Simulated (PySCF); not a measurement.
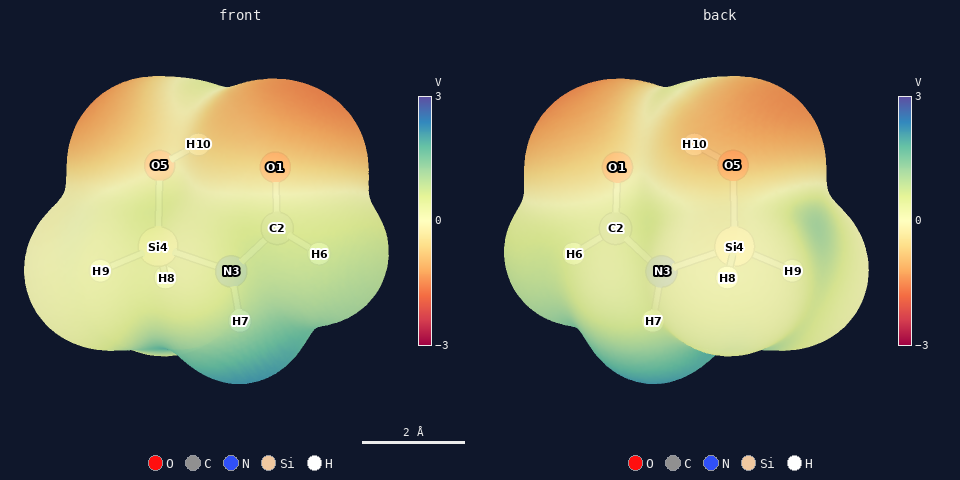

The picture shows: CH5NO2Si (SMILES O=CN[SiH2]O). The electrostatic potential painted on the density surface at 0.001 e/bohr³, seen from the front and from behind; the colour scale runs from red (negative) to blue (positive).

Geometry: GFN2-xTB.

All numbers below come from PBE0/pcSseg-1, SCF density, gas phase, non-relativistic (PySCF 2.14.0).

```xyz
10

O     1.1404    0.7370   -1.3878
C     1.4466    0.2074   -0.3410
N     0.5852   -0.2769    0.5637
Si   -1.1856   -0.2316    0.3975
O    -1.4980    0.4788   -1.0042
H     2.5089    0.0869   -0.0561
H     0.9955   -0.6876    1.3850
H    -1.6143   -1.6272    0.4005
H    -1.6619    0.5641    1.5247
H    -0.7078    0.7538   -1.5047
```

### Which sites attract a positive test charge, and which a negative one?

A positive charge is drawn to the negative regions and a negative charge to the positive ones. The most negative region (about −1.5 V, or −35 kcal/mol for a unit charge) lies over O1, the most positive (about +2.1 V, or +48 kcal/mol for a unit charge) over H7. O1 is a likely acceptor of a hydrogen bond.

### How polar is the molecule by this calculation?

Its dipole moment is 4.05 D.

Cost: the PBE0/pcSseg-1 NMR shielding run behind this (10 atoms in its input) took 21 s on one thread of Arm Neoverse N1, with a peak memory of 0.52 GiB. The host was shared, so the time is rough.
